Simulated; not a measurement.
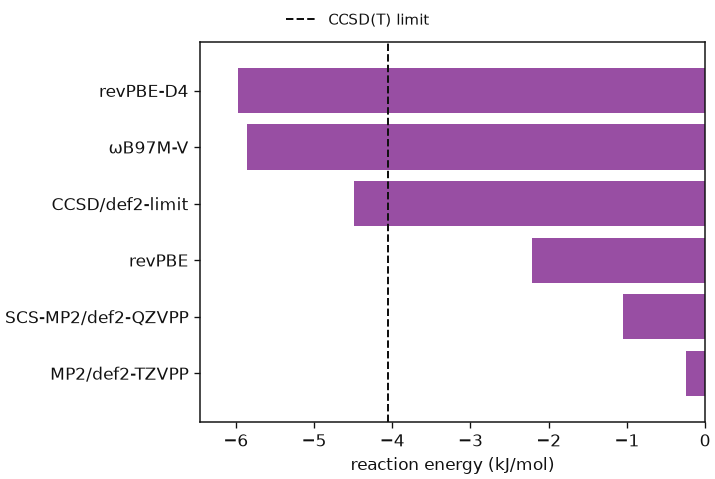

Electronic reaction energy of SiH₄O₃ (O[SiH](O)O) + GeH₂SeCl₂ ([Cl][GeH]([Cl])[SeH]) → SiH₄SeO₃ (O[Si](O)(O)[SeH]) + GeH₂Cl₂ ([Cl][GeH2][Cl]) (SMILES in brackets) at several levels (functionals in def2-TZVPP unless a basis is named), isolated molecules at PBE0-D4 triple-zeta geometries, minima by their frequencies, no zero-point or thermal terms. The line is frozen-core CCSD(T) at the basis limit (MP2 extrapolated from triple and quadruple zeta, plus CCSD(T) less MP2 in a smaller set). No dispersion term is added to revPBE. The distance of SCS-MP2/def2-QZVPP and MP2/def2-TZVPP to the limit includes basis error.

**What do zero-point energy and temperature add?**

Zero-point change −0.2 kJ/mol; at 298.15 K and 1 bar the CCSD(T) limit plus thermal terms gives an enthalpy of reaction of −5.1 and a free energy of −1.7 kJ/mol (harmonic PBE0-D4 modes, ideal gas).

**Give the values.**

```csv
level,kJ/mol,less CCSD(T) limit
revPBE-D4,−6.0,−1.9
ωB97M-V,−5.9,−1.8
CCSD/def2-limit,−4.5,−0.4
revPBE,−2.2,1.8
SCS-MP2/def2-QZVPP,−1.1,3.0
MP2/def2-TZVPP,−0.2,3.8
CCSD(T) limit,−4.1,0.0
```

Note: no scalar relativity up to krypton; outer-core shells are correlated without core-valence functions, which makes the correlated values less sure.
